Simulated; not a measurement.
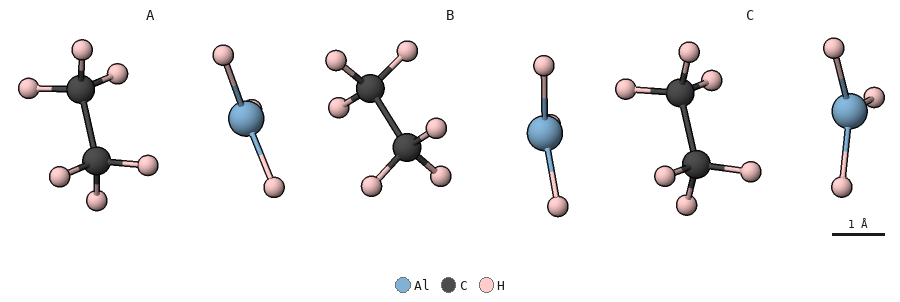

3 geometries from one relaxation of C$_{2}$H$_{9}$Al, in shuffled order. Style: ball-and-stick. Shown at a tilt.

The run was meant to prepare an end point of a later path (reaction) calculation, from a guessed geometry; whether the relaxed structure still is that end point isn't judged here.

Computed with RKS r2SCAN-D4/def2-SVP. Set-up: no spin polarisation; force threshold 0.03 eV/Å; at most 50 steps.

Q: Put them in the order of the run, from the start to the converged end.

A: C, A, B. They are steps 0, 10, 22, at +5.35 kcal/mol, +1.61 kcal/mol relative to the last. The largest move after the best rigid fit is that of an H atom, 1.21 Å. By element the largest moves are H 1.21 Å, Al 0.46 Å, C 0.41 Å. Some distances before and after: Al–H 3.818 → 2.323 Å, Al–C 3.168 → 2.690 Å, Al–H 1.567 → 1.591 Å, C–H 1.101 → 1.107 Å. Bond angles that change, for instance: H–C–H 105.7° → 111.2°, C–C–H 114.8° → 110.9°, H–C–H 107.4° → 105.0°. After 21 accepted moves (22 points after the start) the energy has fallen by 5.35 kcal/mol. Largest force component: 0.44 eV/Å at the start, 0.015 eV/Å at the end. The line search rejected the trial step at point 13 of the run, counted from 0. The forces were under the threshold at step 11 (counted from 0), but the run went on from there.

The r2SCAN-D4/def2-SVP relaxation behind this (12 atoms in its input) took 34 s (wall time) on 2 threads of Intel Xeon 6975P-C (Granite Rapids), with a peak memory of 0.17 GiB. Command: `dft run input.yaml --threads 2 --pin off --max-ram 3072MiB --backend cpu --events-out ev --progress --plain --runs-dir out`. The host was shared with other jobs. The program was a development build.
